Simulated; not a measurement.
# Relaxation around Ru on the C site in C

Ru on the C site in C, a crystal with space group Fd3̄m: neutral, in a supercell of 128 atoms whose total spin moment was set to 2 μB. The atoms were relaxed with PBEsol.

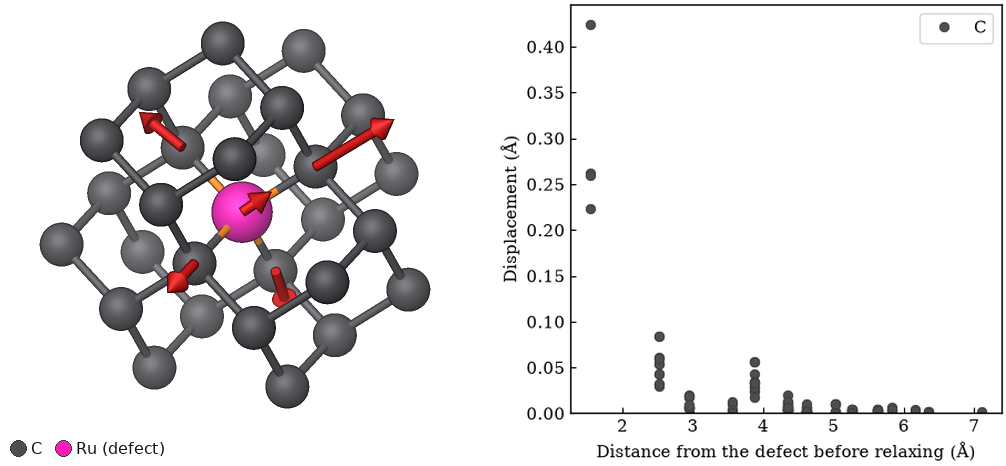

Left: the surroundings of the defect before relaxing, with arrows 4 times as long as the displacements. Right: how far each other atom moves.

The nearest neighbours of the Ru atom are four C. Their distance from it grows from 1.54 to 1.84 Å on average. Ru itself leaves the site's centre by 0.15 Å. The largest displacement of another atom is 0.42 Å; beyond 5.0 Å, half the shortest distance between a defect and its periodic image, no atom moves by more than 0.01 Å.

Cost of the run (relaxation of atoms, PBEsol, spin-polarised, RuC127, 128 atoms, k-mesh 1×1×1, cutoff 420 eV): 7 min of wall time on 4 threads of Arm Neoverse V1, shared host.
